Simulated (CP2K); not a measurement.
**C3H2ClF (SMILES C#CC(F)Cl): MNDO**

What is the energy difference between two shapes of C3H2ClF at MNDO? 

The calculation is run with CP2K 2026.2.

2 further runs of the same task are left out: 2 set aside as unsound or not needed.

## 1. The structure to begin with

C3H2ClF: 7 atoms, total charge 0, spin state singlet. As SMILES, `C#CC(F)Cl`. The shape is that of a GFN2-xTB optimisation.

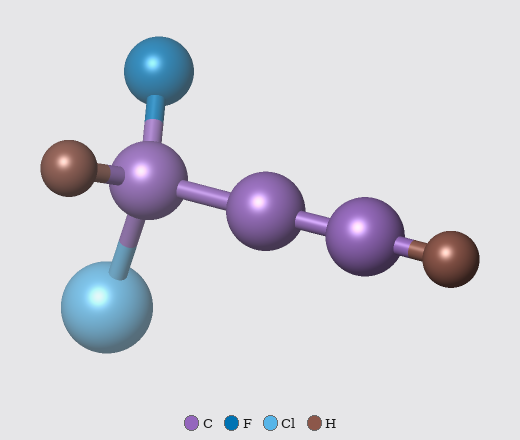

Viewed from a chosen angle; carbon purple, fluorine blue, chlorine blue, hydrogen brown.

## 2. The energy at MNDO

The input, molecule.xyz:

```xyz
7

C     -0.934410     0.196470     1.463760
C     -0.250000     0.006780     0.500250
C      0.530590    -0.209340    -0.695580
F     -0.041120    -1.142760    -1.502200
Cl     0.654880     1.334690    -1.619340
H     -1.511700     0.358530     2.325300
H      1.551760    -0.544360    -0.472200
```

The input, gas.inp:

```
&GLOBAL
  PROJECT_NAME gas
  RUN_TYPE ENERGY
  PRINT_LEVEL MEDIUM
&END GLOBAL

&FORCE_EVAL
  METHOD Quickstep
  &DFT
    &QS
      METHOD MNDO
      EPS_DEFAULT 1.0E-10
      &SE
        &COULOMB
          CUTOFF [angstrom] 50
          RC_RANGE [angstrom] 0
        &END COULOMB
        &EXCHANGE
          CUTOFF [angstrom] 50
          RC_RANGE [angstrom] 0
        &END EXCHANGE
      &END SE
    &END QS
    &POISSON
      PERIODIC NONE
      POISSON_SOLVER ANALYTIC
    &END POISSON
    &SCF
      SCF_GUESS ATOMIC
      EPS_SCF 1.0E-06
      MAX_SCF 50
      &OT
        MINIMIZER DIIS
        PRECONDITIONER FULL_ALL
      &END OT
      &OUTER_SCF
        EPS_SCF 1.0E-06
        MAX_SCF 5
      &END OUTER_SCF
    &END SCF
    &PRINT
      &MOMENTS
        PERIODIC F
        REFERENCE COM
        MAX_MOMENT 1
      &END MOMENTS
      &MO_CUBES
        NLUMO 5
        NHOMO -1
        WRITE_CUBE F
      &END MO_CUBES
      &HIRSHFELD OFF
      &END HIRSHFELD
    &END PRINT
  &END DFT
  &SUBSYS
    &CELL
      ABC 19.1 18.5 19.9
      PERIODIC NONE
    &END CELL
    &TOPOLOGY
      COORD_FILE_NAME molecule.xyz
      COORD_FILE_FORMAT XYZ
      &CENTER_COORDINATES
      &END CENTER_COORDINATES
    &END TOPOLOGY
  &END SUBSYS
&END FORCE_EVAL
```

Run with:

```sh
$ OMP_NUM_THREADS=1 cp2k.psmp -i gas.inp -o gas.out
```

Log (excerpt; [...] marks lines left out):

```text
CP2K| version string:                                       CP2K version 2026.2
[...]
 GLOBAL| Method name                                                        CP2K
[...]
 GLOBAL| Run type                                                         ENERGY
[...]
                             - Atoms:                                          7
[...]
                             - Spherical basis functions:                     22
[...]
 Number of electrons:                                                         28
[...]
     1 OT DIIS     0.15E+00    0.0     0.36265558       -40.6530807370 -4.07E+01
[...]
     4 OT DIIS     0.15E+00    0.0     0.00000044       -45.7238750814 -2.28E-10
  *** SCF run converged in     4 steps ***
  Core-core repulsion energy [eV]:                           1877.32902215210220
  Core Hamiltonian energy [eV]:                             -2046.99676850997321
  Two-electron integral energy [eV]:                        -2149.08433978365656
  Electronic energy [eV]:                                   -3121.53893840180126
  Total energy [eV]:                                        -1244.20991624969906
  Atomic reference energy [eV]:                              1243.94227746563911
  Heat of formation [kcal/mol]:                                -6.17189747048360
[...]
 SE_DIPOLE| Moment [Debye]         -0.05691469       0.23210102      -2.85003818
 SE_DIPOLE| Derivative [a.u.]       0.00000000       0.00000000       0.00000000
 *** WARNING in qs_scf_post_se.F:140 :: Printing of MO cube files not ***
 *** implemented for Semi-Empirical method.                           ***
 ENERGY| Total FORCE_EVAL ( QS ) energy [hartree]            -45.723875081418171
[...]
```

Wall time 0.71 s (1 thread of Arm Neoverse V1, shared host).

## 3. The distorted shape, same level

The input, molecule.xyz:

```xyz
7

C     -0.851954     0.225019     1.389532
C     -0.150533     0.074112     0.539273
C      0.468309    -0.136854    -0.672966
F     -0.142009    -1.079625    -1.513722
Cl     0.779027     1.269575    -1.578522
H     -1.501330     0.320392     2.354559
H      1.670368    -0.594524    -0.452082
```

The input, gas.inp:

```
&FORCE_EVAL
   METHOD QS
   &DFT
      CHARGE 0
      MULTIPLICITY 1
      &QS
         METHOD MNDO
         EPS_DEFAULT 1.0E-10
         &SE
            &COULOMB
               CUTOFF [angstrom] 50
               RC_RANGE [angstrom] 0
            &END
            &EXCHANGE
               CUTOFF [angstrom] 50
               RC_RANGE [angstrom] 0
            &END
         &END
      &END
      # no periodic images
      &POISSON
         PERIODIC NONE
         POISSON_SOLVER ANALYTIC
      &END
      # SCF settings
      &SCF
         SCF_GUESS ATOMIC
         EPS_SCF 1.0E-06
         MAX_SCF 50
         &OT ON
            MINIMIZER DIIS
            PRECONDITIONER FULL_ALL
         &END
         &OUTER_SCF
            EPS_SCF 1.0E-06
            MAX_SCF 5
         &END
      &END
      &PRINT
         &MOMENTS
            PERIODIC F
            REFERENCE COM
            MAX_MOMENT 1
         &END
         &MO_CUBES
            NLUMO 5
            NHOMO -1
            WRITE_CUBE F
         &END
         &HIRSHFELD OFF
         &END
      &END
   &END
   &SUBSYS
      &CELL
         ABC [angstrom] 19.2 18.3 19.9
         PERIODIC NONE
      &END
      &TOPOLOGY
         COORD_FILE_NAME molecule.xyz
         COORD_FILE_FORMAT XYZ
         &CENTER_COORDINATES
         &END
      &END
   &END
&END
&GLOBAL
   PROJECT_NAME gas
   RUN_TYPE ENERGY
   PRINT_LEVEL MEDIUM
&END
```

Run with:

```sh
$ OMP_NUM_THREADS=1 cp2k.psmp -i gas.inp > gas.out 2>&1
```

Log (excerpt; [...] marks lines left out):

```text
CP2K| version string:                                       CP2K version 2026.2
[...]
 GLOBAL| Method name                                                        CP2K
[...]
 GLOBAL| Run type                                                         ENERGY
[...]
                             - Atoms:                                          7
[...]
                             - Spherical basis functions:                     22
[...]
 Number of electrons:                                                         28
[...]
     1 OT DIIS     0.15E+00    0.0     0.36952951       -40.5432497698 -4.05E+01
[...]
     5 OT DIIS     0.15E+00    0.0     0.00000080       -45.6610200797 -6.54E-10
  *** SCF run converged in     5 steps ***
  Core-core repulsion energy [eV]:                           1899.18133717416981
  Core Hamiltonian energy [eV]:                             -2045.02584959877299
  Two-electron integral energy [eV]:                        -2193.31006449128063
  Electronic energy [eV]:                                   -3141.68088184441331
  Total energy [eV]:                                        -1242.49954467024349
  Atomic reference energy [eV]:                              1243.94227746563911
  Heat of formation [kcal/mol]:                                33.27021127286660
[...]
 SE_DIPOLE| Moment [Debye]          0.25631566      -0.27686804      -2.85283767
 SE_DIPOLE| Derivative [a.u.]       0.00000000       0.00000000       0.00000000
 *** WARNING in qs_scf_post_se.F:140 :: Printing of MO cube files not ***
 *** implemented for Semi-Empirical method.                           ***
 ENERGY| Total FORCE_EVAL ( QS ) energy [hartree]            -45.661020079685372
[...]
```

Wall time 0.71 s (1 thread of Arm Neoverse V1, shared host).

## 4. Summary of results

Level: MNDO.

```
                              quantity          value
             first shape: total energy   -45.72388 Eh
            first shape: dipole moment         2.86 D
        first shape: heat of formation  -6.2 kcal/mol
         distorted shape: total energy   -45.66102 Eh
        distorted shape: dipole moment         2.88 D
    distorted shape: heat of formation  33.3 kcal/mol
energy change with the atoms displaced       1.710 eV
```

With the atoms displaced the energy rises by 1.71 eV (165 kJ/mol). The first shape isn't relaxed at this level, so the change isn't measured from a minimum.
